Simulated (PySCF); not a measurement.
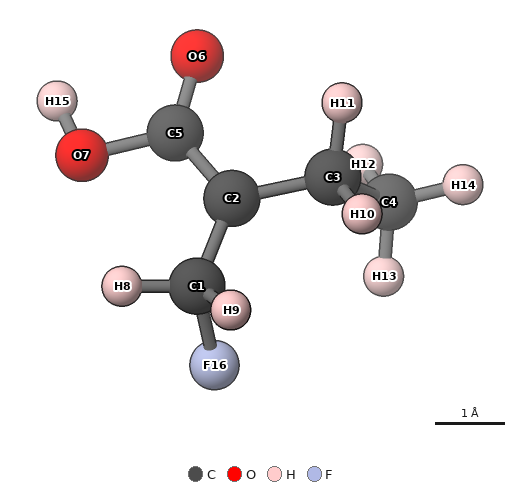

The input geometry (ball-and-stick view, seen at a tilt; atoms are numbered from 1 in the order of the input).

**Run report: C5H8FO2 (charge −1), NMR shielding calculation**

C5H8FO2, charge −1, computed with GIAO PBE0/pcSseg-1 NMR shielding, non-relativistic, gas phase (PySCF 2.14.0).

The geometry comes from this level: PBE0-D3(BJ)/ma-def2-SVP. Figures and captions count atoms from 1; the log counts them from 0 in places.

## The input
```
{"job": {"kind": "nmr", "xc": "PBE0", "basis": "pcSseg-1", "pop": false}, "charge": -1, "multiplicity": 1}
C      1.042282     0.578710    -1.311916
C      0.522434     0.260936     0.002442
C     -0.855488     0.711318     0.398887
C     -1.968534    -0.301184     0.115088
C      1.237287    -0.523129     0.916262
O      0.891665    -0.874297     2.061499
O      2.505481    -0.940399     0.512948
H      2.128496     0.433103    -1.383128
H      0.766090     1.595056    -1.650708
H     -1.093829     1.656588    -0.129667
H     -0.867579     0.941646     1.479926
H     -1.766482    -1.236220     0.661334
H     -2.012431    -0.544045    -0.958608
H     -2.961859     0.071287     0.431392
H      2.808441    -1.427401     1.288802
F      0.506462    -0.246813    -2.419950
```

The first line tells a small driver script what to run in PySCF; the rest is the geometry in Å.

Launched with:
```bash
OMP_NUM_THREADS=1 python <driver script> task.json out
```

## The program's output
```
coarse grid: 13648 points
cycle   1  E = -444.8478523026  dE =  9.421e-01  |g| = 1.086e+00  |ddm| = 3.539e+00
cycle   2  E = -444.5296586919  dE =  3.182e-01  |g| = 1.715e+00  |ddm| = 2.792e+00
cycle   3  E = -445.0497287470  dE = -5.201e-01  |g| = 3.346e-01  |ddm| = 1.999e+00
cycle   4  E = -445.0721029504  dE = -2.237e-02  |g| = 6.343e-02  |ddm| = 3.496e-01
cycle   5  E = -445.0727025521  dE = -5.996e-04  |g| = 2.215e-02  |ddm| = 5.587e-02
cycle   6  E = -445.0728063584  dE = -1.038e-04  |g| = 6.181e-03  |ddm| = 2.860e-02
cycle   7  E = -445.0728138386  dE = -7.480e-06  |g| = 1.950e-03  |ddm| = 7.334e-03
final grid: 133040 points
cycle   8  E = -445.1465762876  dE = -2.643e-05  |g| = 1.373e-02  |ddm| = 3.473e-02
cycle   9  E = -445.1465024626  dE =  7.383e-05  |g| = 2.359e-02  |ddm| = 3.265e-02
cycle  10  E = -445.1466141073  dE = -1.116e-04  |g| = 2.421e-03  |ddm| = 2.232e-02
cycle  11  E = -445.1466152541  dE = -1.147e-06  |g| = 4.177e-04  |ddm| = 2.203e-03
cycle  12  E = -445.1466152784  dE = -2.422e-08  |g| = 1.810e-04  |ddm| = 4.240e-04
cycle  13  E = -445.1466152847  dE = -6.358e-09  |g| = 2.678e-05  |ddm| = 1.482e-04
cycle  14  E = -445.1466152849  dE = -1.515e-10  |g| = 1.040e-05  |ddm| = 4.453e-05
```

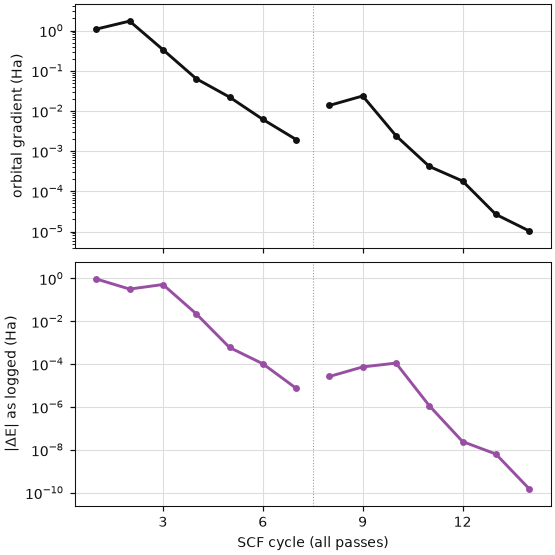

Convergence of the self-consistent field: orbital gradient and size of the energy change against the SCF cycle. The dotted line marks the change from a coarse to the final integration grid. The first 7 cycles use a coarse grid, the final grid takes over at cycle 8, and the field converges after 14 cycles in all.

```
converged SCF energy = -445.1466152849

GIAO shielding tensors (ppm)
atom      isotropic    diamagn.    paramagn.     s11        s22        s33       span
  0 C       90.023     237.261    -147.238     32.953     93.492    143.625    110.672
  1 C      119.137     258.692    -139.555     88.269    119.501    149.642     61.373
  2 C      151.994     242.822     -90.828    135.587    151.512    168.884     33.297
  3 C      163.389     247.144     -83.755    143.273    162.696    184.198     40.924
  4 C       15.095     247.047    -231.953    -79.180     53.052     71.413    150.593
  5 O       51.347     406.851    -355.504    -68.320    -14.634    236.996    305.316
  6 O      155.835     390.577    -234.742     77.344    100.371    289.789    212.446
  7 H       25.620      28.750      -3.130     21.300     27.047     28.512      7.212
  8 H       26.482      29.091      -2.609     21.154     28.079     30.213      9.058
  9 H       30.083      31.106      -1.023     25.501     29.683     35.065      9.564
 10 H       28.586      30.836      -2.250     24.483     28.231     33.045      8.562
 11 H       29.964      30.677      -0.713     25.901     29.697     34.294      8.394
 12 H       30.484      30.367       0.118     26.475     30.126     34.853      8.378
 13 H       30.840      29.520       1.320     26.620     27.954     37.946     11.326
 14 H       28.966      32.417      -3.451     24.938     26.062     35.899     10.960
 15 F      331.299     479.251    -147.952    221.884    328.212    443.801    221.917
```

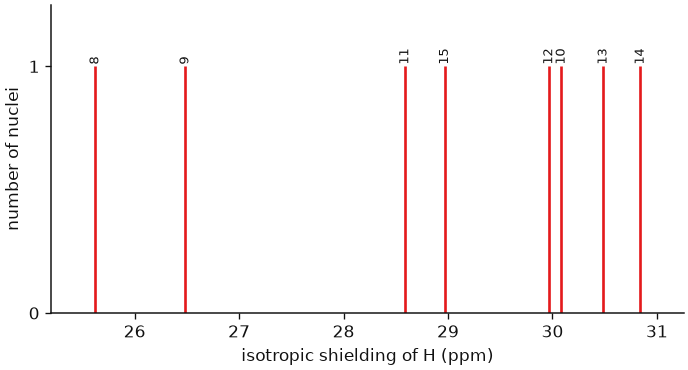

Isotropic shieldings of the hydrogen nuclei in this fixed geometry, labelled by atom number; shielding grows to the right, so chemical shift grows to the left. The least shielded is H8 (25.6 ppm), the most shielded H14 (30.8 ppm).

## Results in brief

| quantity | value |
| --- | --- |
| outcome | converged |
| total energy | −445.146615 hartree |
| HOMO | −0.29 eV |
| LUMO | 5.68 eV |
| isotropic shielding, C | 15.1 to 163.4 ppm |
| isotropic shielding, O | 51.3 to 155.8 ppm |
| isotropic shielding, H | 25.6 to 30.8 ppm |
| isotropic shielding, F | 331.3 ppm |
| hardware | 1 CPU thread, shared host |
| wall time | 19 s |
| peak memory | 1 GiB |

Hardware used: one thread of Arm Neoverse V1. The machine was shared with other jobs.
